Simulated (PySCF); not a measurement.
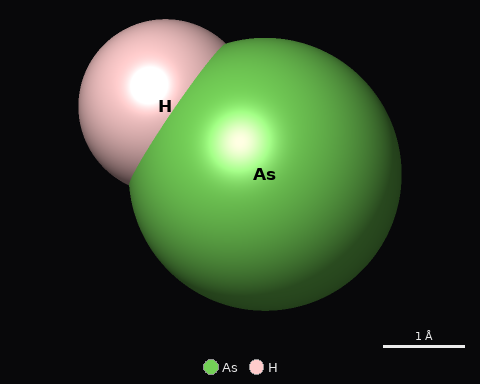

A diatomic species, drawn at its CCSD(T)/STO-3G (UHF) bond length. State: neutral, triplet. Singly occupied orbitals: π↑↑. Program: PySCF 2.14.0; non-relativistic.

Give the equilibrium distance and the harmonic wavenumber with CCSD(T)/STO-3G (UHF); SCS-MP2/STO-3G (UHF); r2SCAN/STO-3G (UKS).

The species is AsH.

| level | r_e (Å) | ω_e (cm⁻¹) |
| --- | --- | --- |
| CCSD(T)/STO-3G (UHF) | 1.500 | 2359 |
| SCS-MP2/STO-3G (UHF) | 1.485 | 2476 |
| r2SCAN/STO-3G (UKS) | 1.472 | 2365 |

The run warned: fragment energies failed.
